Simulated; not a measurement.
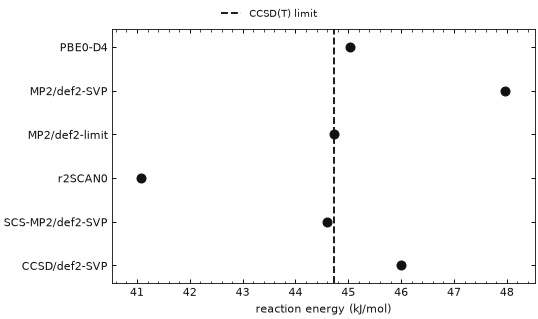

Electronic reaction energy of C₂H₁₀BNSi (BN([SiH3])CC) + BNH₄ (BN) → B₂NH₅ (BNB) + C₂H₉NSi (CCN[SiH3]) (SMILES in brackets) at several levels (functionals in def2-TZVPP unless a basis is named), isolated molecules at PBE0-D4 triple-zeta geometries, minima by their frequencies, no zero-point or thermal terms. The line is frozen-core CCSD(T) at the basis limit (MP2 extrapolated from triple and quadruple zeta, plus CCSD(T) less MP2 in a smaller set). No dispersion term is added to r2SCAN0. The distance of MP2/def2-SVP, SCS-MP2/def2-SVP and CCSD/def2-SVP to the limit includes basis error.

### What do zero-point energy and temperature add?

Zero-point change −1.4 kJ/mol; at 298.15 K and 1 bar the CCSD(T) limit plus thermal terms gives an enthalpy of reaction of 43.4 and a free energy of 41.0 kJ/mol (harmonic PBE0-D4 modes, ideal gas).

### Which level comes closest to the line (CCSD(T) limit), and which misses most?

Closest MP2/def2-limit (44.7 kJ/mol), against 44.7 kJ/mol; farthest r2SCAN0 (41.1 kJ/mol).

Known limits of this run: one conformer of each flexible molecule.
